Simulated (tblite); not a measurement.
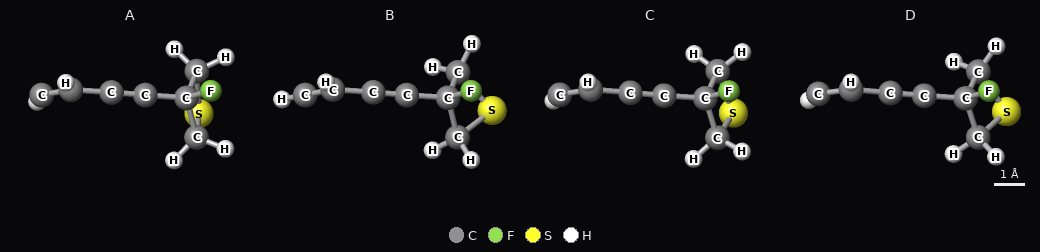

4 geometries from one relaxation of C7H6FS (multiplicity 2), in shuffled order. A ball-and-stick model, seen at a tilt.

The calculation used tblite 0.8.0, GFN2-xTB geometry optimisation, gas phase. 

**Order the frames from highest to lowest energy.**

B, D, C, A. They are steps 0, 23, 46, 67, at +43.8 kJ/mol, +6.77 kJ/mol, +2.45 kJ/mol relative to the last. The atom that moves furthest after the best rigid fit is the S atom (1.22 Å). By element the largest moves are S 1.22 Å, H 0.77 Å, C 0.12 Å, F 0.01 Å. Near-neighbour distances that change, for instance: C–C 1.573 → 1.536 Å, C–F 1.357 → 1.387 Å, C–H 1.110 → 1.087 Å, C–C 1.283 → 1.300 Å. Among the angles between lasting bonds that change: C–C–H 179.2° → 139.2°, C–C–H 119.4° → 114.5°, C–C–C 118.5° → 123.3°. Groups turn about C–C by about 40°, C–C by about 40°, C–S by about 35°. After 67 geometry steps the energy has fallen by 43.8 kJ/mol.

Time and hardware: the GFN2-xTB geometry optimisation behind this (15 atoms in its input) took 0.85 s of wall time on one thread of AMD EPYC, with a peak memory of 0.18 GiB. The host was shared, so the time is rough.
